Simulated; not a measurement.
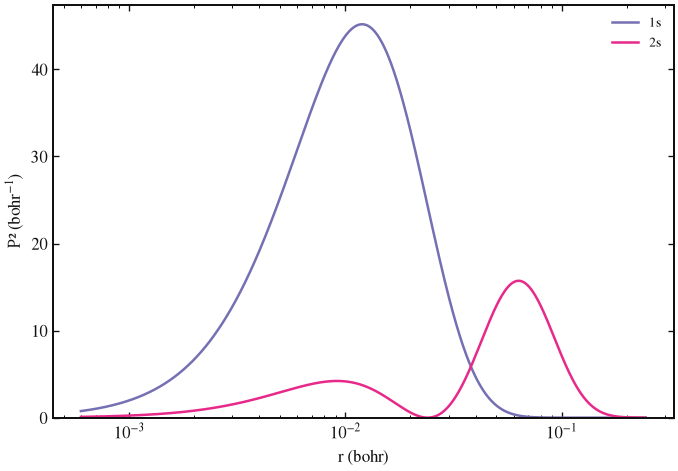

The polonium ion Po⁸⁰⁺; electrons: [He] 2s2. The calculation used the in-house radial solver at this level: non-relativistic Kohn-Sham, LDA (Slater exchange, Perdew-Wang correlation), spin-polarised, spherical densities, point nucleus.

The plot shows the radial probability densities P² of 1s and 2s.

**What does the plot show?**

1s: outer maximum at 0.0120 bohr, ⟨r⟩ = 0.0180 bohr, 0 nodes, eigenvalue −93.06 keV; 2s: outer maximum at 0.0633 bohr, ⟨r⟩ = 0.0727 bohr, 1 node, eigenvalue −22.62 keV.

Run time: the run behind this took 0.04 s (wall time) on one thread (processor not recorded).
